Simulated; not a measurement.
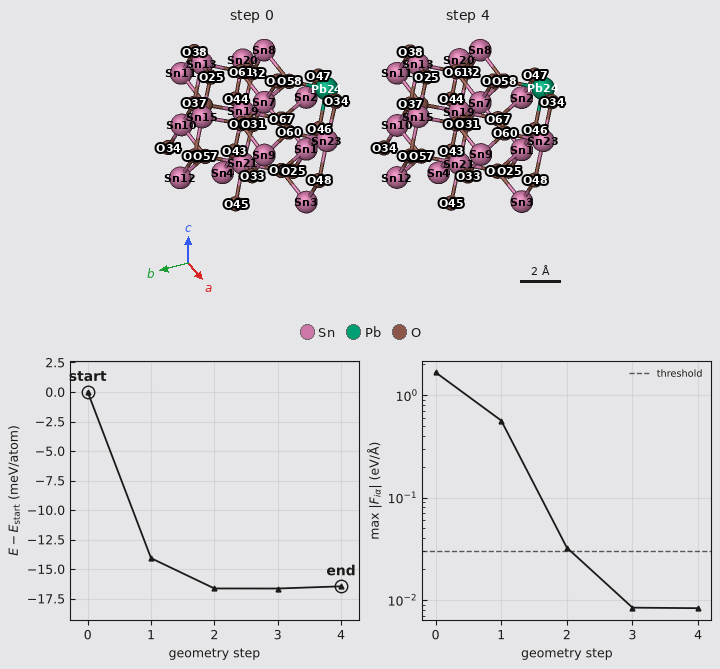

First and last geometry of a relaxation of a crystal of Sn23PbO48 (a generated structure, set up in P1), with the history of the run. A ball-and-stick model of the atoms within 5.0 Å of the atom that moves most (axes of the cell of the calculation), seen from a free direction.

These are results of an electronic-structure code, DFT, PBEsol, PAW, plane waves, not measurements. (plane-wave cutoff 420 eV; k-point mesh 1 × 1 × 1; mesh shifted by (0.25, 0.25, 0.25); no spin polarisation; cell relaxed at fixed alpha, beta, gamma; force threshold 0.03 eV/Å; at most 80 steps)

Q: Read the history and describe the run.

A: It converged. The energy falls by 16.5 meV per atom in 4 geometry steps. Largest force component: 1.7 eV/Å at the start, 0.0083 eV/Å at the end. The pressure goes from −0.07 to −0.02 GPa. The atom that moves furthest relative to the cell is an O atom (0.087 Å along [−2 1 0]). Largest moves by element: O 0.087 Å, Sn 0.070 Å, Pb 0.060 Å. The drawn cell changes as follows: a = b 9.565 → 9.557 Å (−0.1 %), c 9.672 → 9.661 Å (−0.1 %); the volume changes by −0.3 %. Among the contacts that change: O–Pb 2.040 → 2.154 Å, O–Pb 2.053 → 2.140 Å, O–Pb 2.077 → 2.155 Å, O–Sn 2.148 → 2.072 Å. Bond angles that change, for instance: Sn–O–Sn 99.8° → 104.0°, O–Sn–O 87.1° → 90.7°, O–Sn–O 176.4° → 180.0°. Within 0.06 Å the space group is P1 at the start and Cmmm at the end; at a tighter tolerance it can be lower.

Cost: the run behind this (72 atoms in its input) took 5.7 s (wall time) on one NVIDIA GB200 GPU, with 8 threads of Arm Neoverse V2. Command: `dft run in.yaml --threads 8 --pin off --max-ram 118750MiB --runs-dir r --events-out ev --progress --plain --backend cuda --devices 0, --max-vram 170GiB`. The host was shared with other jobs. The program was a development build.
